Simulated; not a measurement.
## Cu(100): dipole of the cell against applied field, fitted and tested on a withheld row

System: Cu(100), 7 Cu in the cell. Cell as run: a = 2.553, b = 2.553, c = 28.830 Å, angles 90.0, 90.0, 90.0°, 7 atoms. From the study “How Cu(100) screens a field”.

Method: plane-wave DFT, PBE, built-in PAW; screening of a field by a metal slab. The program's warnings: xc potential rough in thin density. The atoms are held at bulk positions with the tabulated experimental lattice constant.

Computed values, one withheld:

```csv
applied field (V/Å),dipole of the cell (e·Å)
-0.2,-0.1002
-0.1,-0.0501
-0.05,-0.0251
0,0.0000
0.05,0.0251
0.1,0.0501
0.2,?
0.4,0.2006
```

**Question.** Fit the rows given and predict the dipole of the cell at applied field = 0.2 V/Å.

**Law.** In a weak field the induced dipole is proportional to the field, so the points should lie on a straight line whose intercept is the permanent dipole. In symbols, p = c0 + c1 F, with dipole of the cell in e·Å.

**Fit.** Least squares on 7 rows: the means are 0.0285714 for F and 0.0143429 for the value; the sums about the means are Sxx = 0.219286 and Sxy = 0.109941. So c1 = Sxy/Sxx = 0.501362 and c0 = 0.0143429 − c1 × 0.0285714 = 1.8241e-5.

```csv
applied field (V/Å),computed,fit,computed − fit
-0.2,-0.1002,-0.10025,0.00005
-0.1,-0.0501,-0.05012,0.00002
-0.05,-0.0251,-0.02505,-0.00005
0,0.0000,0.00002,-0.00002
0.05,0.0251,0.02509,0.00001
0.1,0.0501,0.05015,-0.00005
0.4,0.2006,0.20056,0.00004
```

The slope, 0.501 e Å²/V, is the response of the cell; times 14.40 eV Å it is a polarisability volume α of 7.22 Å³. Over the cell's area of 6.516 Å², 4πα/A = 13.9 Å, which in a slab model is d (1 − 1/ε).

**Prediction.** At applied field = 0.2 V/Å the law predicts 0.10029 e·Å. The computed value is 0.1002 e·Å, 0.00009 below the prediction (0.1 % of it). The row lies between fitted rows, so this is an interpolation. The miss is 2.3 times the rms residual of the fit, 0.00004.

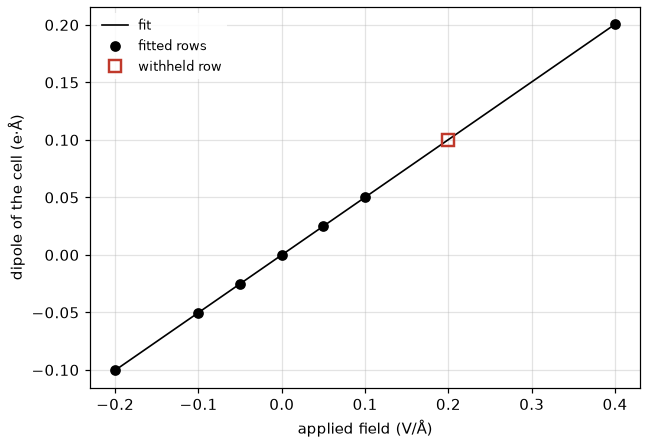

The rows, the fitted law and the withheld row.

Wall times in the study that this comes from, which may hold more runs than are used here (SCF, PBE, Cu, 7 atoms, k-mesh 20×20×1, cutoff 420 eV): 8 runs, 51 to 75 s each, on 4 threads of Arm Neoverse V1, shared host.

[Logs are printed without paths, hosts, clocks, repeated set-up lines and the standing remarks that a program may print on its own settings, such as how far it seeks lower states.]

[Hosts, paths, dates, database ids (printed as entryN), source tags and the programs' standing remarks are cut or masked in the printed files.]

[Maps of the electrostatic potential energy from the program leave out the sawtooth potential of an applied field or a dipole correction, so their vacuum need not be flat; planar profiles and work functions include it.]
